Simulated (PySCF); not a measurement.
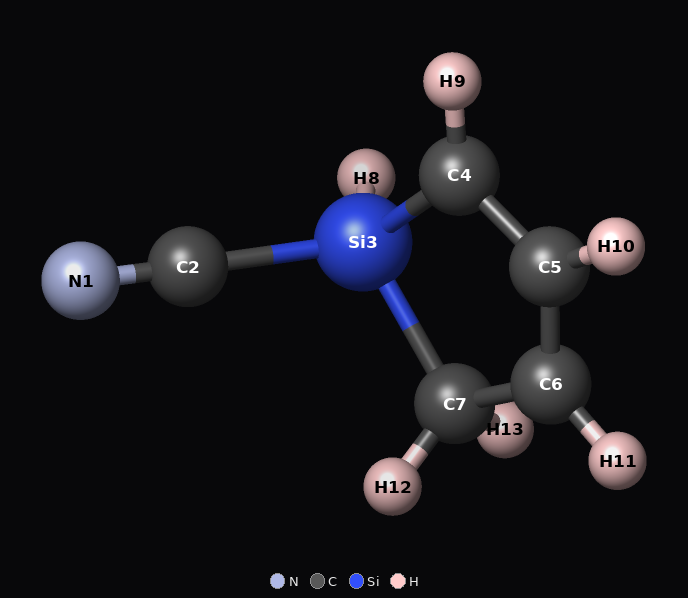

State: neutral, doublet. The computed structure is the end point of a GFN2-xTB optimisation. No frequency run is at hand to confirm it as a minimum. Method: UKS B3LYP, pcH-1 on C H N Si, non-relativistic (PySCF 2.14.0).

Give the isotropic hyperfine couplings (Fermi-contact term alone) of N1, C2, Si3, C4, C5, C6, C7, H8, H9, H10, H11, H12, H13.

```tsv
atom	isotope	a_iso (MHz)
N1	14N	0.2
C2	13C	25.2
Si3	29Si	29.2
C4	13C	51.9
C5	13C	−43.2
C6	13C	53.3
C7	13C	−18.2
H8	1H	31.6
H9	1H	−39.2
H10	1H	10.0
H11	1H	−40.7
H12	1H	51.0
H13	1H	48.3
```

The geometry is semi-empirical. Around Si such bond lengths and angles can be off by a tenth of an ångström or more and by several degrees, and values that hang on the shape move with them.

Timing: the PySCF run behind this (13 atoms in its input) took 57 s on one thread of Arm Neoverse V2, with a peak memory of 0.88 GiB. The host was shared, so the time is rough.
